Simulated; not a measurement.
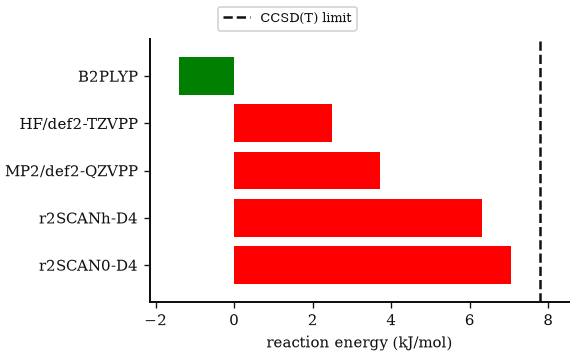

Electronic reaction energy of C₃F₈O (FC(F)(F)OC(F)(F)C(F)(F)F) + HCl (Cl) → CClF₃ (FC(F)(F)Cl) + C₂HF₅O (FC(F)OC(F)(F)F) (SMILES in brackets) at several levels (functionals in def2-TZVPP unless a basis is named), isolated molecules at PBE0-D4 triple-zeta geometries, minima by their frequencies, no zero-point or thermal terms. The line is frozen-core CCSD(T) at the basis limit (MP2 extrapolated from triple and quadruple zeta, plus CCSD(T) less MP2 in a smaller set). B2PLYP holds a correlation term that converges slowly with the basis, so part of the distance to the limit is basis error. No dispersion term is added to B2PLYP. The distance of MP2/def2-QZVPP to the limit includes basis error.

> What range do the values span, the line included?

From −1.4 kJ/mol (B2PLYP) to 7.8 kJ/mol (CCSD(T) limit).

> Give the values.

| level | kJ/mol | less CCSD(T) limit |
| --- | --- | --- |
| B2PLYP | −1.4 | −9.2 |
| HF/def2-TZVPP | 2.5 | −5.3 |
| MP2/def2-QZVPP | 3.7 | −4.1 |
| r2SCANh-D4 | 6.3 | −1.5 |
| r2SCAN0-D4 | 7.1 | −0.7 |
| CCSD(T) limit | 7.8 | 0.0 |

Caveats: one conformer of each flexible molecule.
